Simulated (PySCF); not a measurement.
C₆H₁₁P

The calculation's input:

```
{"job": {"kind": "nmr", "xc": "PBE0", "basis": "pcSseg-1"}, "charge": 0, "multiplicity": 1}
C     -1.300382     2.464755    -0.391916
C     -0.625605     1.397084     0.010754
C     -0.457467     0.190729    -0.796571
C     -0.143052    -1.145721    -0.171989
C     -0.909766    -2.357361    -0.639901
P      1.246013    -0.493938    -1.210700
C      2.309641     0.305698     0.090527
H     -1.410213     3.335385     0.231019
H     -1.772550     2.503235    -1.359732
H     -0.165859     1.390637     0.990319
H     -1.116450     0.149555    -1.660770
H      0.024362    -1.127638     0.902239
H     -0.998710    -2.357777    -1.724400
H     -0.403251    -3.272056    -0.336970
H     -1.911666    -2.359845    -0.210046
H      2.431681     1.363024    -0.138864
H      3.289082    -0.168882     0.048025
H      1.905434     0.189434     1.092559
```

Run with:

```sh
OMP_NUM_THREADS=1 python probes_run.py task.json out
```

Geometry: GFN2-xTB.

Computed with PBE0/pcSseg-1, SCF density, gas phase, non-relativistic (PySCF 2.14.0).

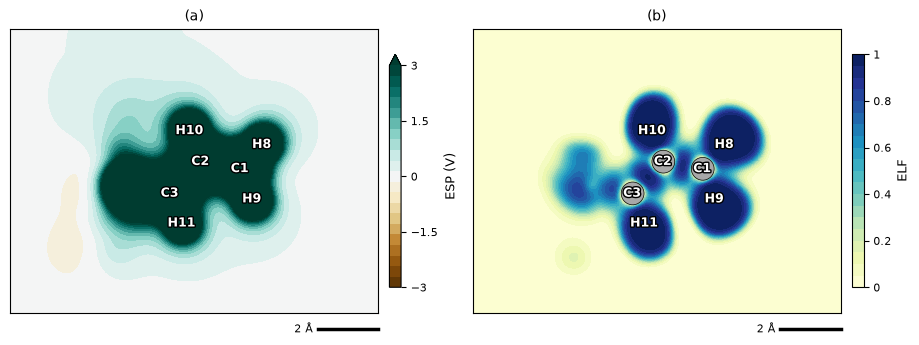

Figure 1. (a) electrostatic potential; (b) ELF on the plane of atoms C1, C2 and H10. Grey discs cover the atomic cores in the ELF map.

> Read the bonding off the picture.

The plane passes through C and H nuclei. C–C (1.33 Å): the ELF peaks at about 0.90 between the atoms (a short, multiple covalent bond). C–H (1.08 Å): the ELF climbs to about 1 towards the hydrogen, as it does in any bond to H (an ordinary covalent bond to hydrogen). C–C (1.46 Å): the ELF peaks at about 0.95 between the atoms; a shared electron pair. The potential has no marked negative region in this plane.

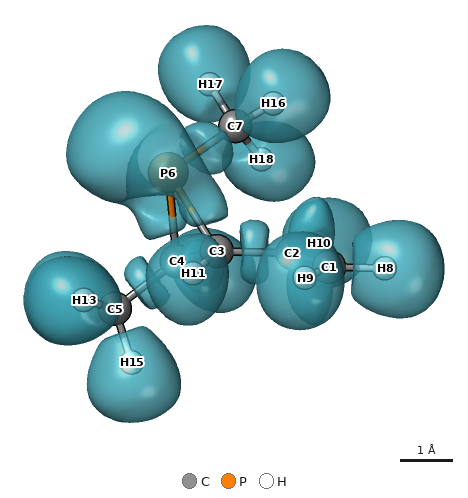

Figure 2. Isosurface of the ELF at 0.75 (cyan), seen at a tilt. Core shells and regions of very low density are left out.

> Identify the bonds, lone pairs and shells in this picture.

The ELF exceeds this value in four regions between bonded C–C atoms (shared pairs), one region between bonded C–P atoms (shared pairs), eleven regions around hydrogen nuclei and one region on P in which the atom's valence shell and bonds are merged. Profiles from the grid: C–P (1.85 Å): the ELF peaks at about 0.85 between the atoms, as expected for localised, covalent bonding.

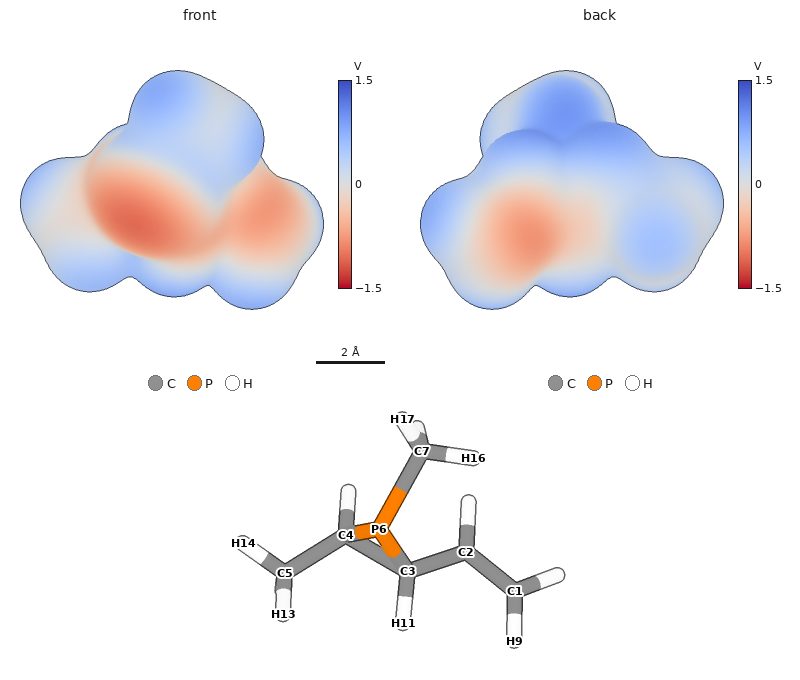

Figure 3. The molecular electrostatic potential painted on the density surface at 0.002 e/bohr³, seen from the front and from behind; red is negative and blue positive. The bare structure is drawn below in the same view.

> Where is the surface potential most negative and most positive?

The most negative region (about −1.0 V) lies over P6, the most positive (about +0.9 V) over H10, H12 and H18.

> How polar is the molecule by this calculation?

Its dipole moment is 1.15 D.

Cost: the PBE0/pcSseg-1 NMR shielding run behind this (18 atoms in its input) took 77 s (wall time) on one thread of Intel Xeon Platinum 8175M, with a peak memory of 0.82 GiB. The host was shared, so the time is rough.
